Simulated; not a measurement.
**Run report: BPH$_{4}$F$_{2}$, molecular dynamics (part 1 of 3)**

System: BPH$_{4}$F$_{2}$.
Method: RKS B3LYP/def2-SVP.

It belongs to a series of runs on one base structure; here: dynamics from the highest image of the converged band.

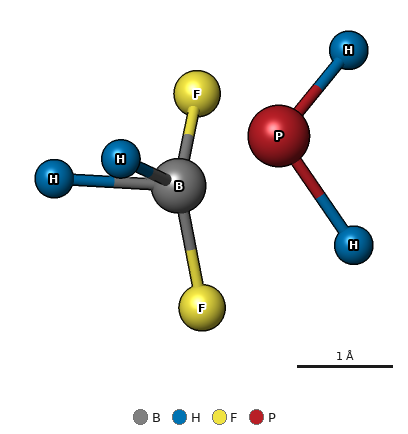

**Figure 1.** The starting structure (ball-and-stick view, seen at a tilt). Bond lengths as drawn: B–F 1.35 Å, B–H 1.32 to 1.37 Å and H–P 1.42 Å.

### Input
```yaml
crystal:
  periodic: [false, false, false]
  atoms:
    - { symbol: B, position_ang: [0.077238, -0.334187, 0.166371] }
    - { symbol: H, position_ang: [-0.131215, 0.384479, 1.314708] }
    - { symbol: F, position_ang: [1.286167, 0.016935, -0.312694] }
    - { symbol: F, position_ang: [-1.016715, -0.18385, -0.605004] }
    - { symbol: P, position_ang: [0.155104, -2.419344, 0.981352] }
    - { symbol: H, position_ang: [-0.755351, -2.714645, -0.071895] }
    - { symbol: H, position_ang: [1.339744, -2.531596, 0.200646] }
    - { symbol: H, position_ang: [-0.057973, -0.640194, 1.438817] }
basis:
  gaussian: { orbitals: def2-SVP }
hamiltonian:
  xc: b3lyp
md:
  timestep: 0.5
  n_steps: 200
  ensemble: nve
  temperature: 300.0
  initial_velocities: maxwell_boltzmann
  seed: 5497
```

Machine: 1 thread of Arm Neoverse V1, 24 GiB of memory available, shared host.

Command:
```bash
dft run input.yaml --threads 1 --pin off --max-ram 2048MiB --backend cpu --events-out ev --progress --plain --runs-dir out
```

### Output
```
Engine: dft, aarch64-unknown-linux-gnu
Functional definition: B3LYP
  parameter a0 = 0.2
  parameter ax = 0.72
  parameter ac = 0.81
  exchange = (1 - a0 - ax)*slater_x + ax*b88_x + a0*exact_x
  correlation = (1 - ac)*vwn_rpa_c + ac*lyp_c
835 factors; integrals over basis functions are off by at most 4.6e-4 eV
mean field evaluation 1: about -15455.7192 eV, gradient 3.6e1 eV
mean field evaluation 2: about -15453.7336 eV, gradient 5.2e1 eV
mean field evaluation 4: about -15457.7165 eV, gradient 7.9e-1 eV
mean field evaluation 8: about -15457.7537 eV, gradient 4.8e-2 eV
mean field -15457.75375336 eV, -568.0619727941 hartree, gradient 5.2e-5 eV, S^2 0.000000; 0 other end points of the search recorded, 0 dependent functions left out
the calculation of the forces begins
reference -15457.75395742 eV, -568.0619802932 hartree; 21, 21 occupied and 59, 59 virtual orbitals, 835 factors
md step     0: t =     0.00 fs  T =   300.0 K  F+E_penalty+E_count = -15457.75375336 eV  E_kin = 0.232668 eV  conserved = -15457.52108536 eV  (24 SCF iters)
these checks for a lower state are left out or cut short: starts, cluster_reference, orbital_swaps, neighbouring_geometries, increment
835 factors; integrals over basis functions are off by at most 4.6e-4 eV
mean field evaluation 16: about -15457.7128 eV, gradient 2.1e-3 eV
mean field -15457.74869426 eV, -568.0617868757 hartree, gradient 2.2e-5 eV, S^2 0.000000; 0 other end points of the search recorded, 0 dependent functions left out
the calculation of the forces begins
reference -15457.74889862 eV, -568.0617943856 hartree; 21, 21 occupied and 59, 59 virtual orbitals, 835 factors
md step     1: t =     0.50 fs  T =   293.5 K  F+E_penalty+E_count = -15457.74869426 eV  E_kin = 0.227638 eV  conserved = -15457.52105640 eV  (28 SCF iters)
[... from here on the SCF iterations and repeated set-up lines of each step are left out, up to the last step ...]
md step     2: t =     1.00 fs  T =   274.9 K  F+E_penalty+E_count = -15457.73416088 eV  E_kin = 0.213239 eV  conserved = -15457.52092229 eV  (29 SCF iters)
md step     3: t =     1.50 fs  T =   247.1 K  F+E_penalty+E_count = -15457.71235463 eV  E_kin = 0.191654 eV  conserved = -15457.52070067 eV  (29 SCF iters)
md step     4: t =     2.00 fs  T =   214.5 K  F+E_penalty+E_count = -15457.68682360 eV  E_kin = 0.166390 eV  conserved = -15457.52043356 eV  (29 SCF iters)
md step     5: t =     2.50 fs  T =   182.6 K  F+E_penalty+E_count = -15457.66179629 eV  E_kin = 0.141616 eV  conserved = -15457.52017982 eV  (30 SCF iters)
md step     6: t =     3.00 fs  T =   156.4 K  F+E_penalty+E_count = -15457.64126636 eV  E_kin = 0.121267 eV  conserved = -15457.51999897 eV  (30 SCF iters)
md step     7: t =     3.50 fs  T =   139.4 K  F+E_penalty+E_count = -15457.62807595 eV  E_kin = 0.108144 eV  conserved = -15457.51993171 eV  (23 SCF iters)
md step     8: t =     4.00 fs  T =   133.2 K  F+E_penalty+E_count = -15457.62329024 eV  E_kin = 0.103304 eV  conserved = -15457.51998600 eV  (23 SCF iters)
md step     9: t =     4.50 fs  T =   136.6 K  F+E_penalty+E_count = -15457.62607246 eV  E_kin = 0.105937 eV  conserved = -15457.52013539 eV  (30 SCF iters)
md step    10: t =     5.00 fs  T =   146.7 K  F+E_penalty+E_count = -15457.63408406 eV  E_kin = 0.113754 eV  conserved = -15457.52033043 eV  (30 SCF iters)
md step    11: t =     5.50 fs  T =   159.5 K  F+E_penalty+E_count = -15457.64424128 eV  E_kin = 0.123724 eV  conserved = -15457.52051693 eV  (29 SCF iters)
md step    12: t =     6.00 fs  T =   171.4 K  F+E_penalty+E_count = -15457.65355488 eV  E_kin = 0.132903 eV  conserved = -15457.52065222 eV  (30 SCF iters)
md step    13: t =     6.50 fs  T =   179.3 K  F+E_penalty+E_count = -15457.65980316 eV  E_kin = 0.139089 eV  conserved = -15457.52071440 eV  (30 SCF iters)
md step    14: t =     7.00 fs  T =   182.1 K  F+E_penalty+E_count = -15457.66189710 eV  E_kin = 0.141195 eV  conserved = -15457.52070173 eV  (29 SCF iters)
md step    15: t =     7.50 fs  T =   179.6 K  F+E_penalty+E_count = -15457.65992958 eV  E_kin = 0.139302 eV  conserved = -15457.52062759 eV  (30 SCF iters)
md step    16: t =     8.00 fs  T =   173.4 K  F+E_penalty+E_count = -15457.65498500 eV  E_kin = 0.134472 eV  conserved = -15457.52051291 eV  (26 SCF iters)
md step    17: t =     8.50 fs  T =   165.6 K  F+E_penalty+E_count = -15457.64882072 eV  E_kin = 0.128441 eV  conserved = -15457.52037993 eV  (29 SCF iters)
md step    18: t =     9.00 fs  T =   158.9 K  F+E_penalty+E_count = -15457.64351738 eV  E_kin = 0.123269 eV  conserved = -15457.52024832 eV  (30 SCF iters)
md step    19: t =     9.50 fs  T =   156.1 K  F+E_penalty+E_count = -15457.64116220 eV  E_kin = 0.121029 eV  conserved = -15457.52013337 eV  (30 SCF iters)
md step    20: t =    10.00 fs  T =   159.3 K  F+E_penalty+E_count = -15457.64359512 eV  E_kin = 0.123549 eV  conserved = -15457.52004640 eV  (30 SCF iters)
md step    21: t =    10.50 fs  T =   170.5 K  F+E_penalty+E_count = -15457.65222138 eV  E_kin = 0.132226 eV  conserved = -15457.51999491 eV  (30 SCF iters)
md step    22: t =    11.00 fs  T =   190.7 K  F+E_penalty+E_count = -15457.66788580 eV  E_kin = 0.147902 eV  conserved = -15457.51998334 eV  (29 SCF iters)
md step    23: t =    11.50 fs  T =   220.2 K  F+E_penalty+E_count = -15457.69080247 eV  E_kin = 0.170790 eV  conserved = -15457.52001290 eV  (28 SCF iters)
md step    24: t =    12.00 fs  T =   258.5 K  F+E_penalty+E_count = -15457.72054286 eV  E_kin = 0.200462 eV  conserved = -15457.52008089 eV  (29 SCF iters)
md step    25: t =    12.50 fs  T =   304.2 K  F+E_penalty+E_count = -15457.75609249 eV  E_kin = 0.235913 eV  conserved = -15457.52017954 eV  (29 SCF iters)
md step    26: t =    13.00 fs  T =   355.5 K  F+E_penalty+E_count = -15457.79598925 eV  E_kin = 0.275693 eV  conserved = -15457.52029673 eV  (29 SCF iters)
md step    27: t =    13.50 fs  T =   410.2 K  F+E_penalty+E_count = -15457.83853712 eV  E_kin = 0.318120 eV  conserved = -15457.52041699 eV  (29 SCF iters)
md step    28: t =    14.00 fs  T =   466.2 K  F+E_penalty+E_count = -15457.88206374 eV  E_kin = 0.361536 eV  conserved = -15457.52052751 eV  (28 SCF iters)
md step    29: t =    14.50 fs  T =   521.6 K  F+E_penalty+E_count = -15457.92514018 eV  E_kin = 0.404515 eV  conserved = -15457.52062559 eV  (29 SCF iters)
md step    30: t =    15.00 fs  T =   575.0 K  F+E_penalty+E_count = -15457.96665071 eV  E_kin = 0.445926 eV  conserved = -15457.52072517 eV  (29 SCF iters)
md step    31: t =    15.50 fs  T =   625.0 K  F+E_penalty+E_count = -15458.00561447 eV  E_kin = 0.484757 eV  conserved = -15457.52085762 eV  (29 SCF iters)
md step    32: t =    16.00 fs  T =   670.1 K  F+E_penalty+E_count = -15458.04075938 eV  E_kin = 0.519702 eV  conserved = -15457.52105718 eV  (29 SCF iters)
md step    33: t =    16.50 fs  T =   707.5 K  F+E_penalty+E_count = -15458.07006717 eV  E_kin = 0.548737 eV  conserved = -15457.52133056 eV  (29 SCF iters)
md step    34: t =    17.00 fs  T =   733.8 K  F+E_penalty+E_count = -15458.09074548 eV  E_kin = 0.569129 eV  conserved = -15457.52161626 eV  (26 SCF iters)
md step    35: t =    17.50 fs  T =   745.8 K  F+E_penalty+E_count = -15458.10017772 eV  E_kin = 0.578411 eV  conserved = -15457.52176667 eV  (29 SCF iters)
md step    36: t =    18.00 fs  T =   743.3 K  F+E_penalty+E_count = -15458.09805738 eV  E_kin = 0.576465 eV  conserved = -15457.52159218 eV  (29 SCF iters)
md step    37: t =    18.50 fs  T =   732.4 K  F+E_penalty+E_count = -15458.08897874 eV  E_kin = 0.567985 eV  conserved = -15457.52099399 eV  (29 SCF iters)
md step    38: t =    19.00 fs  T =   726.5 K  F+E_penalty+E_count = -15458.08355615 eV  E_kin = 0.563438 eV  conserved = -15457.52011804 eV  (29 SCF iters)
md step    39: t =    19.50 fs  T =   743.4 K  F+E_penalty+E_count = -15458.09594434 eV  E_kin = 0.576565 eV  conserved = -15457.51937904 eV  (28 SCF iters)
md step    40: t =    20.00 fs  T =   797.4 K  F+E_penalty+E_count = -15458.13762499 eV  E_kin = 0.618394 eV  conserved = -15457.51923118 eV  (29 SCF iters)
md step    41: t =    20.50 fs  T =   891.0 K  F+E_penalty+E_count = -15458.21082506 eV  E_kin = 0.691002 eV  conserved = -15457.51982328 eV  (29 SCF iters)
md step    42: t =    21.00 fs  T =  1012.9 K  F+E_penalty+E_count = -15458.30640730 eV  E_kin = 0.785537 eV  conserved = -15457.52087063 eV  (29 SCF iters)
md step    43: t =    21.50 fs  T =  1142.6 K  F+E_penalty+E_count = -15458.40801576 eV  E_kin = 0.886137 eV  conserved = -15457.52187845 eV  (29 SCF iters)
md step    44: t =    22.00 fs  T =  1259.6 K  F+E_penalty+E_count = -15458.49938569 eV  E_kin = 0.976910 eV  conserved = -15457.52247586 eV  (29 SCF iters)
md step    45: t =    22.50 fs  T =  1350.6 K  F+E_penalty+E_count = -15458.57005860 eV  E_kin = 1.047488 eV  conserved = -15457.52257110 eV  (28 SCF iters)
md step    46: t =    23.00 fs  T =  1411.7 K  F+E_penalty+E_count = -15458.61711499 eV  E_kin = 1.094830 eV  conserved = -15457.52228499 eV  (29 SCF iters)
md step    47: t =    23.50 fs  T =  1446.5 K  F+E_penalty+E_count = -15458.64365483 eV  E_kin = 1.121843 eV  conserved = -15457.52181141 eV  (29 SCF iters)
md step    48: t =    24.00 fs  T =  1463.1 K  F+E_penalty+E_count = -15458.65599986 eV  E_kin = 1.134683 eV  conserved = -15457.52131660 eV  (29 SCF iters)
md step    49: t =    24.50 fs  T =  1470.2 K  F+E_penalty+E_count = -15458.66115272 eV  E_kin = 1.140249 eV  conserved = -15457.52090371 eV  (29 SCF iters)
md step    50: t =    25.00 fs  T =  1475.7 K  F+E_penalty+E_count = -15458.66513553 eV  E_kin = 1.144520 eV  conserved = -15457.52061531 eV  (28 SCF iters)
md step    51: t =    25.50 fs  T =  1485.1 K  F+E_penalty+E_count = -15458.67222522 eV  E_kin = 1.151772 eV  conserved = -15457.52045333 eV  (29 SCF iters)
md step    52: t =    26.00 fs  T =  1501.4 K  F+E_penalty+E_count = -15458.68484649 eV  E_kin = 1.164452 eV  conserved = -15457.52039467 eV  (29 SCF iters)
md step    53: t =    26.50 fs  T =  1525.9 K  F+E_penalty+E_count = -15458.70386686 eV  E_kin = 1.183460 eV  conserved = -15457.52040660 eV  (26 SCF iters)
md step    54: t =    27.00 fs  T =  1558.4 K  F+E_penalty+E_count = -15458.72907085 eV  E_kin = 1.208615 eV  conserved = -15457.52045598 eV  (28 SCF iters)
md step    55: t =    27.50 fs  T =  1597.7 K  F+E_penalty+E_count = -15458.75965755 eV  E_kin = 1.239141 eV  conserved = -15457.52051646 eV  (29 SCF iters)
md step    56: t =    28.00 fs  T =  1642.8 K  F+E_penalty+E_count = -15458.79464429 eV  E_kin = 1.274071 eV  conserved = -15457.52057362 eV  (29 SCF iters)
md step    57: t =    28.50 fs  T =  1692.3 K  F+E_penalty+E_count = -15458.83309044 eV  E_kin = 1.312461 eV  conserved = -15457.52062976 eV  (29 SCF iters)
md step    58: t =    29.00 fs  T =  1745.0 K  F+E_penalty+E_count = -15458.87407549 eV  E_kin = 1.353371 eV  conserved = -15457.52070438 eV  (29 SCF iters)
md step    59: t =    29.50 fs  T =  1799.5 K  F+E_penalty+E_count = -15458.91641488 eV  E_kin = 1.395583 eV  conserved = -15457.52083158 eV  (29 SCF iters)
md step    60: t =    30.00 fs  T =  1853.0 K  F+E_penalty+E_count = -15458.95817526 eV  E_kin = 1.437128 eV  conserved = -15457.52104756 eV  (29 SCF iters)
md step    61: t =    30.50 fs  T =  1901.6 K  F+E_penalty+E_count = -15458.99618622 eV  E_kin = 1.474819 eV  conserved = -15457.52136696 eV  (29 SCF iters)
md step    62: t =    31.00 fs  T =  1939.4 K  F+E_penalty+E_count = -15459.02589332 eV  E_kin = 1.504137 eV  conserved = -15457.52175628 eV  (29 SCF iters)
md step    63: t =    31.50 fs  T =  1959.7 K  F+E_penalty+E_count = -15459.04195959 eV  E_kin = 1.519849 eV  conserved = -15457.52211024 eV  (29 SCF iters)
md step    64: t =    32.00 fs  T =  1956.9 K  F+E_penalty+E_count = -15459.03991351 eV  E_kin = 1.517656 eV  conserved = -15457.52225753 eV  (29 SCF iters)
md step    65: t =    32.50 fs  T =  1929.8 K  F+E_penalty+E_count = -15459.01868880 eV  E_kin = 1.496667 eV  conserved = -15457.52202163 eV  (28 SCF iters)
md step    66: t =    33.00 fs  T =  1884.8 K  F+E_penalty+E_count = -15458.98309336 eV  E_kin = 1.461753 eV  conserved = -15457.52134057 eV  (29 SCF iters)
md step    67: t =    33.50 fs  T =  1836.2 K  F+E_penalty+E_count = -15458.94446050 eV  E_kin = 1.424079 eV  conserved = -15457.52038197 eV  (29 SCF iters)
md step    68: t =    34.00 fs  T =  1803.0 K  F+E_penalty+E_count = -15458.91789338 eV  E_kin = 1.398353 eV  conserved = -15457.51954015 eV  (27 SCF iters)
md step    69: t =    34.50 fs  T =  1801.4 K  F+E_penalty+E_count = -15458.91633335 eV  E_kin = 1.397102 eV  conserved = -15457.51923141 eV  (29 SCF iters)
md step    70: t =    35.00 fs  T =  1837.2 K  F+E_penalty+E_count = -15458.94446454 eV  E_kin = 1.424856 eV  conserved = -15457.51960846 eV  (29 SCF iters)
md step    71: t =    35.50 fs  T =  1903.2 K  F+E_penalty+E_count = -15458.99649356 eV  E_kin = 1.476041 eV  conserved = -15457.52045207 eV  (29 SCF iters)
md step    72: t =    36.00 fs  T =  1983.0 K  F+E_penalty+E_count = -15459.05931470 eV  E_kin = 1.537967 eV  conserved = -15457.52134774 eV  (25 SCF iters)
md step    73: t =    36.50 fs  T =  2058.7 K  F+E_penalty+E_count = -15459.11860544 eV  E_kin = 1.596643 eV  conserved = -15457.52196211 eV  (29 SCF iters)
md step    74: t =    37.00 fs  T =  2116.8 K  F+E_penalty+E_count = -15459.16392031 eV  E_kin = 1.641737 eV  conserved = -15457.52218317 eV  (28 SCF iters)
md step    75: t =    37.50 fs  T =  2151.4 K  F+E_penalty+E_count = -15459.19064763 eV  E_kin = 1.668568 eV  conserved = -15457.52207947 eV  (29 SCF iters)
md step    76: t =    38.00 fs  T =  2162.9 K  F+E_penalty+E_count = -15459.19924133 eV  E_kin = 1.677452 eV  conserved = -15457.52178946 eV  (30 SCF iters)
md step    77: t =    38.50 fs  T =  2155.7 K  F+E_penalty+E_count = -15459.19327603 eV  E_kin = 1.671839 eV  conserved = -15457.52143752 eV  (30 SCF iters)
md step    78: t =    39.00 fs  T =  2135.9 K  F+E_penalty+E_count = -15459.17758708 eV  E_kin = 1.656486 eV  conserved = -15457.52110106 eV  (30 SCF iters)
md step    79: t =    39.50 fs  T =  2109.7 K  F+E_penalty+E_count = -15459.15702806 eV  E_kin = 1.636211 eV  conserved = -15457.52081683 eV  (30 SCF iters)
md step    80: t =    40.00 fs  T =  2082.7 K  F+E_penalty+E_count = -15459.13584727 eV  E_kin = 1.615256 eV  conserved = -15457.52059162 eV  (30 SCF iters)
md step    81: t =    40.50 fs  T =  2059.3 K  F+E_penalty+E_count = -15459.11751004 eV  E_kin = 1.597092 eV  conserved = -15457.52041762 eV  (30 SCF iters)
md step    82: t =    41.00 fs  T =  2043.0 K  F+E_penalty+E_count = -15459.10476109 eV  E_kin = 1.584479 eV  conserved = -15457.52028181 eV  (30 SCF iters)
md step    83: t =    41.50 fs  T =  2036.7 K  F+E_penalty+E_count = -15459.09977673 eV  E_kin = 1.579603 eV  conserved = -15457.52017420 eV  (29 SCF iters)
md step    84: t =    42.00 fs  T =  2042.6 K  F+E_penalty+E_count = -15459.10428269 eV  E_kin = 1.584189 eV  conserved = -15457.52009358 eV  (30 SCF iters)
md step    85: t =    42.50 fs  T =  2062.4 K  F+E_penalty+E_count = -15459.11954170 eV  E_kin = 1.599489 eV  conserved = -15457.52005286 eV  (30 SCF iters)
md step    86: t =    43.00 fs  T =  2096.6 K  F+E_penalty+E_count = -15459.14614031 eV  E_kin = 1.626061 eV  conserved = -15457.52007930 eV  (29 SCF iters)
md step    87: t =    43.50 fs  T =  2144.7 K  F+E_penalty+E_count = -15459.18357094 eV  E_kin = 1.663361 eV  conserved = -15457.52021012 eV  (27 SCF iters)
md step    88: t =    44.00 fs  T =  2203.8 K  F+E_penalty+E_count = -15459.22968971 eV  E_kin = 1.709210 eV  conserved = -15457.52047992 eV  (28 SCF iters)
md step    89: t =    44.50 fs  T =  2268.5 K  F+E_penalty+E_count = -15459.28023968 eV  E_kin = 1.759336 eV  conserved = -15457.52090364 eV  (29 SCF iters)
```

Timing: the B3LYP/def2-SVP dynamics run behind this (8 atoms in its input) took 8.7 min of wall time on one thread of Arm Neoverse V1. The machine was shared with other jobs. The program was a development build.
